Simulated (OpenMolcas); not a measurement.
# CH4O (SMILES CO), step by step

Wanted: a single-point energy (UHF/STO-3G), then a single-point energy (CASSCF(2,2)/STO-3G), then a single-point energy (CASPT2(2,2)/STO-3G), then the energy (SC-NEVPT2(2,2)/STO-3G), then the energy (MRCI(2,2)/STO-3G) of CH4O. 

Program for the calculation: OpenMolcas 26.06.

2 further runs of the same task are left out: 1 for a known fault of the program, 1 set aside as unsound or not needed.

### 1 The structure to begin with

CH4O: 6 atoms, total charge 0, spin state singlet. SMILES: `CO`. The C1–O2 distance was set to 2.466 Å, away from the relaxed value. At this shape a bond of the SMILES string is far longer than usual.

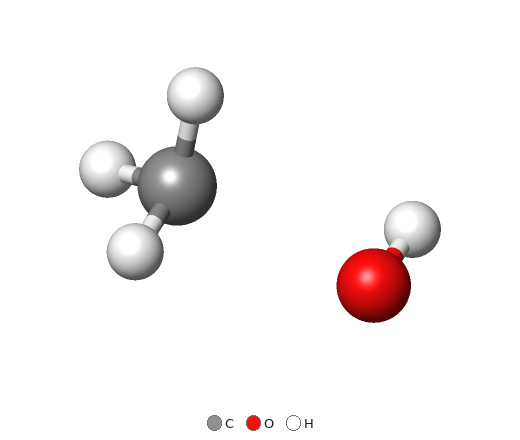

Viewed from a chosen angle; carbon grey, oxygen red, hydrogen white.

### 2 The energy at UHF/STO-3G (run 1)

The input, step1.inp:

```
* CH4O Hartree-Fock

&gateway
  baslib = $CurrDir
  coord
  6
  angstrom
  C       -0.030948      -0.600341      -1.255090
  O       -0.165000       0.316500       1.030100
  H       -0.807248      -1.361341      -1.340290
  H        0.936252      -1.076541      -1.458590
  H       -0.215248       0.161459      -2.022790
  H        0.512100       0.988500       1.129100
  basis = STO-3G
  group = NoSym

&seward

&scf
  uhf
  scramble = 0.25
  prorbitals = 1 1
```

The basis set STO-3G is read from a file made from the Basis Set Exchange's data (not shown).

Run with:

```
$ export MOLCAS_MEM=1860
$ pymolcas step1.inp > step1.log
```

The log of the run, cut to the lines that bear on the results:

```text
--- Start Module: gateway ---
[...]
--- Stop Module: gateway /rc=_RC_ALL_IS_WELL_ ---
--- Start Module: seward ---
[...]
      Basis functions           14
--- Stop Module: seward /rc=_RC_ALL_IS_WELL_ ---
--- Start Module: scf ---
[...]
       Convergence after  43 Iterations
[...]
::    Total SCF energy                               -113.4317346184
[...]
      Total spin, S                                     0.6043780742
[...]
      Total electronic charge=   18.000000
      Total            charge=   -0.000000
[...]
      Dipole Moment (debye):
      Origin of the operator (angstrom)=   -0.0806   -0.1074   -0.0720
                   X=  8.9566E-01               Y=  7.5378E-01               Z= -1.6557E-01           Total=  1.1823E+00
      Quadrupole Moment (debye*angstrom):
[...]
--- Stop Module: scf /rc=_RC_ALL_IS_WELL_ ---
[...]
```

Run time: 2.1 s. Hardware: 1 thread of Arm Neoverse V2, shared host; peak memory 0.37 GiB.

### 3 A single-point energy at CASSCF(2,2)/STO-3G (run 2)

The input, step2.input:

```
* CH4O CASSCF
&GATEWAY
BasLib=$CurrDir
Coord
6
angstrom
C       -0.030948      -0.600341      -1.255090
O       -0.165000       0.316500       1.030100
H       -0.807248      -1.361341      -1.340290
H        0.936252      -1.076541      -1.458590
H       -0.215248       0.161459      -2.022790
H        0.512100       0.988500       1.129100
Basis=STO-3G
Group=NoSym
&SEWARD
&RASSCF
FileOrb=$CurrDir/step1.UnaOrb
Spin=1
Nactel=2 0 0
Inactive=8
Ras2=2
OrbListing=Nothing
OrbAppear=Compact
```

The basis set STO-3G is read from a file made from the Basis Set Exchange's data (not shown).

Run with:

```
$ export MOLCAS_MEM=1860
$ pymolcas step2.input > step2.log
```

The log of the run, cut to the lines that bear on the results:

```text
--- Start Module: gateway ---
[...]
--- Stop Module: gateway /rc=_RC_ALL_IS_WELL_ ---
--- Start Module: seward ---
[...]
      Basis functions           14
--- Stop Module: seward /rc=_RC_ALL_IS_WELL_ ---
--- Start Module: rasscf ---
[...]
      Number of active orbitals                  2
[...]
      Spin quantum number                      0.0
[...]
      Active orbitals                            2
[...]
      Number of CSFs                             3
[...]
      Number of root(s) required                 1
[...]
      Convergence after  8 iterations
[...]
      printout of CI-coefficients larger than  0.05 for root  1
      energy=    -113.438637
      conf/sym  11     Coeff  Weight
             1  20  -0.83200 0.69223
             3  02   0.55477 0.30777
      Natural orbitals and occupation numbers for root  1
      sym 1:   1.384453   0.615547
      ************************************************************************************************************************
      *                                                    Final results                                                     *
[...]
::    RASSCF root number  1 Total energy:   -113.43863681
[...]
      Total electronic charge=   18.000000
      Total            charge=   -0.000000
[...]
      Dipole Moment (debye):
      Origin of the operator (angstrom)=   -0.0806   -0.1074   -0.0720
                   X=  9.0727E-01               Y=  7.2882E-01               Z= -2.4397E-01           Total=  1.1891E+00
      Quadrupole Moment (debye*angstrom):
[...]
--- Stop Module: rasscf /rc=_RC_ALL_IS_WELL_ ---
[...]
```

It took 1.6 s on 1 thread of Arm Neoverse V2, shared host; peak memory 0.37 GiB.

### 4 A single-point energy at CASPT2(2,2)/STO-3G (run 3)

The input, step3.input:

```
&GATEWAY
BasLib=$CurrDir
Coord
6
angstrom
C       -0.030948      -0.600341      -1.255090
O       -0.165000       0.316500       1.030100
H       -0.807248      -1.361341      -1.340290
H        0.936252      -1.076541      -1.458590
H       -0.215248       0.161459      -2.022790
H        0.512100       0.988500       1.129100
Basis=STO-3G
Group=NoSym
&SEWARD
&RASSCF
FileOrb=$CurrDir/step2.RasOrb
Spin=1
Nactel=2 0 0
Inactive=8
Ras2=2
OrbListing=Nothing
OrbAppear=Compact
&CASPT2
Imaginary=0.1
Frozen=2
```

The basis set STO-3G is read from a file made from the Basis Set Exchange's data (not shown).

Run with:

```
$ export MOLCAS_MEM=1860
$ pymolcas step3.input > step3.log
```

The log of the run, cut to the lines that bear on the results:

```text
--- Start Module: gateway ---
[...]
--- Stop Module: gateway /rc=_RC_ALL_IS_WELL_ ---
[...]
      Basis functions           14
[...]
--- Start Module: rasscf ---
[...]
      Number of active orbitals                  2
[...]
      Spin quantum number                      0.0
[...]
      Active orbitals                            2
[...]
      Number of CSFs                             3
[...]
      Number of root(s) required                 1
[...]
      Convergence after  4 iterations
[...]
      printout of CI-coefficients larger than  0.05 for root  1
      energy=    -113.438637
      conf/sym  11     Coeff  Weight
             1  20  -0.83200 0.69223
             3  02   0.55477 0.30777
      Natural orbitals and occupation numbers for root  1
      sym 1:   1.384453   0.615547
      ************************************************************************************************************************
      *                                                    Final results                                                     *
[...]
::    RASSCF root number  1 Total energy:   -113.43863681
[...]
      Total electronic charge=   18.000000
      Total            charge=   -0.000000
[...]
      Dipole Moment (debye):
      Origin of the operator (angstrom)=   -0.0806   -0.1074   -0.0720
                   X=  9.0727E-01               Y=  7.2882E-01               Z= -2.4398E-01           Total=  1.1891E+00
      Quadrupole Moment (debye*angstrom):
[...]
--- Stop Module: rasscf /rc=_RC_ALL_IS_WELL_ ---
--- Start Module: caspt2 ---
[...]
 ###    WARNING: User changed nr of frozen orbitals.                         ###
 ###############################################################################
[...]
      E2 (Variational):          -0.0607481908
      Total energy:            -113.4993850024
[...]
      Reference weight:           0.97589
[...]
::    CASPT2 Root  1     Total energy:   -113.49938500
[...]
--- Stop Module: caspt2 /rc=_RC_ALL_IS_WELL_ ---
[...]
```

Run time: 1.5 s. Hardware: 1 thread of Arm Neoverse V2, shared host; peak memory 0.37 GiB.

### 5 A single-point energy at SC-NEVPT2(2,2)/STO-3G (run 4)

The input, step4.inp:

```
&GATEWAY
  BasLib = $CurrDir
  Coord
  6
  angstrom
  C       -0.030948      -0.600341      -1.255090
  O       -0.165000       0.316500       1.030100
  H       -0.807248      -1.361341      -1.340290
  H        0.936252      -1.076541      -1.458590
  H       -0.215248       0.161459      -2.022790
  H        0.512100       0.988500       1.129100
  Basis = STO-3G
  Group = NoSym

&SEWARD

&RASSCF
  FileOrb = $CurrDir/step2.RasOrb
  Spin = 1
  Nactel = 2 0 0
  Inactive = 8
  Ras2 = 2
  OrbListing = Nothing
  OrbAppear = Compact

&CASPT2
  SC-NEVPT2
  Frozen = 2
```

The basis set STO-3G is read from a file made from the Basis Set Exchange's data (not shown).

Run with:

```
$ export MOLCAS_MEM=1860
$ pymolcas step4.inp > step4.log
```

The log of the run, cut to the lines that bear on the results:

```text
--- Start Module: gateway ---
[...]
--- Stop Module: gateway /rc=_RC_ALL_IS_WELL_ ---
[...]
      Basis functions           14
[...]
--- Start Module: rasscf ---
[...]
      Number of active orbitals                  2
[...]
      Spin quantum number                      0.0
[...]
      Active orbitals                            2
[...]
      Number of CSFs                             3
[...]
      Number of root(s) required                 1
[...]
      Convergence after  4 iterations
[...]
      printout of CI-coefficients larger than  0.05 for root  1
      energy=    -113.438637
      conf/sym  11     Coeff  Weight
             1  20  -0.83200 0.69223
             3  02   0.55477 0.30777
      Natural orbitals and occupation numbers for root  1
      sym 1:   1.384453   0.615547
      ************************************************************************************************************************
      *                                                    Final results                                                     *
[...]
::    RASSCF root number  1 Total energy:   -113.43863681
[...]
      Total electronic charge=   18.000000
      Total            charge=   -0.000000
[...]
      Dipole Moment (debye):
      Origin of the operator (angstrom)=   -0.0806   -0.1074   -0.0720
                   X=  9.0727E-01               Y=  7.2882E-01               Z= -2.4398E-01           Total=  1.1891E+00
      Quadrupole Moment (debye*angstrom):
[...]
--- Stop Module: rasscf /rc=_RC_ALL_IS_WELL_ ---
--- Start Module: caspt2 ---
[...]
 ###    WARNING: User changed nr of frozen orbitals.                         ###
 ###############################################################################
[...]
      E2 (Variational):          -0.0601981550
[...]
      E2 (Variational):          -0.0600947901
      Total energy:            -113.4987316017
[...]
      Reference weight:           0.97646
[...]
::    SC-NEVPT2 Root  1     Total energy:   -113.49873160
[...]
--- Stop Module: caspt2 /rc=_RC_ALL_IS_WELL_ ---
[...]
```

Wall time 1.5 s (1 thread of Arm Neoverse V2, shared host); peak memory 0.37 GiB.

### 6 The energy at MRCI(2,2)/STO-3G (run 5)

The input, step5.input:

```
>>> EXPORT MOLCAS_PRINT=2
&GATEWAY
BASLIB
$CurrDir
COORD
6
angstrom
C       -0.030948      -0.600341      -1.255090
O       -0.165000       0.316500       1.030100
H       -0.807248      -1.361341      -1.340290
H        0.936252      -1.076541      -1.458590
H       -0.215248       0.161459      -2.022790
H        0.512100       0.988500       1.129100
BASIS
STO-3G
GROUP
NoSym
&SEWARD
&RASSCF
FILEORB
$CurrDir/step2.RasOrb
SPIN
1
NACTEL
2 0 0
INACTIVE
8
RAS2
2
ORBLISTING
Nothing
ORBAPPEAR
Compact
&MOTRA
LUMORB
FROZEN
2
&GUGA
ELECTRONS
14
SPIN
1
INACTIVE
6
ACTIVE
2
CIALL
1
&MRCI
SDCI
```

The basis set STO-3G is read from a file made from the Basis Set Exchange's data (not shown).

Run with:

```
$ export MOLCAS_MEM=1860
$ pymolcas step5.input > step5.log
```

The log of the run, cut to the lines that bear on the results:

```text
--- Start Module: gateway ---
[...]
--- Stop Module: gateway /rc=_RC_ALL_IS_WELL_ ---
[...]
      Basis functions           14
[...]
      Number of active orbitals                  2
[...]
      Spin quantum number                      0.0
[...]
      Active orbitals                            2
[...]
      Number of CSFs                             3
[...]
      Number of root(s) required                 1
[...]
      Convergence after  4 iterations
[...]
      printout of CI-coefficients larger than  0.05 for root  1
      energy=    -113.438637
      conf/sym  11     Coeff  Weight
             1  20  -0.83200 0.69223
             3  02   0.55477 0.30777
      Natural orbitals and occupation numbers for root  1
      sym 1:   1.384453   0.615547
      ************************************************************************************************************************
      *                                                    Final results                                                     *
[...]
::    RASSCF root number  1 Total energy:   -113.43863681
[...]
      Dipole Moment (debye):
      Origin of the operator (angstrom)=   -0.0806   -0.1074   -0.0720
                   X=  9.0727E-01               Y=  7.2882E-01               Z= -2.4398E-01           Total=  1.1891E+00
      Quadrupole Moment (debye*angstrom):
[...]
      *** WARNING: Default frozen orbitals is overwritten by user input.
      *** Default values:   2
[...]
--- Start Module: guga ---
[...]
--- Stop Module: guga /rc=_RC_ALL_IS_WELL_ ---
--- Start Module: mrci ---
[...]
       (But an ACPF correction will be computed)
       USE THE DEFAULT ACPF G-VALUE GFAC=  0.14285714285714285
[...]
                      CI ENERGY:  -113.52397126
[...]
                ACPF CORRECTION:    -0.00372396
[...]
      Total electronic charge=   18.000000
      Total            charge=    0.000000
[...]
     ACPF CORRECTION:     -0.00372396
[...]
  CI State   1     Total energy:   -113.52397126     QDav:     -0.00437645     QACPF:     -0.00372396
[...]
--- Stop Module: mrci /rc=_RC_ALL_IS_WELL_ ---
[...]
```

Run time: 1.6 s. Hardware: 1 thread of Arm Neoverse V2, shared host; peak memory 0.37 GiB.

### 7 Summary of results

```
                                                    quantity          value
                             run 1, UHF/STO-3G: total energy  -113.43173 Eh
                            run 1, UHF/STO-3G: dipole moment         1.18 D
                              run 1, UHF/STO-3G: HOMO energy      -10.23 eV
                              run 1, UHF/STO-3G: LUMO energy        8.30 eV
                            run 1, UHF/STO-3G: HOMO–LUMO gap       18.53 eV
                                     run 1, UHF/STO-3G: ⟨S²⟩          0.970
                     run 2, CASSCF(2,2)/STO-3G: total energy  -113.43864 Eh
   run 2, CASSCF(2,2)/STO-3G: dipole moment (CASSCF density)         1.19 D
                     run 3, CASPT2(2,2)/STO-3G: total energy  -113.49939 Eh
   run 3, CASPT2(2,2)/STO-3G: dipole moment (CASSCF density)         1.19 D
                  run 4, SC-NEVPT2(2,2)/STO-3G: total energy  -113.49873 Eh
run 4, SC-NEVPT2(2,2)/STO-3G: dipole moment (CASSCF density)         1.19 D
                       run 5, MRCI(2,2)/STO-3G: total energy  -113.52397 Eh
     run 5, MRCI(2,2)/STO-3G: dipole moment (CASSCF density)         1.19 D
```

**Reading.** ⟨S²⟩ (run 1, UHF/STO-3G) is 0.97 where a pure singlet has 0.00: the reference is spin-contaminated. Mulliken charges (run 3, CASPT2(2,2)/STO-3G) of the CASSCF density run from -0.17 on O2 to +0.17 on H6.
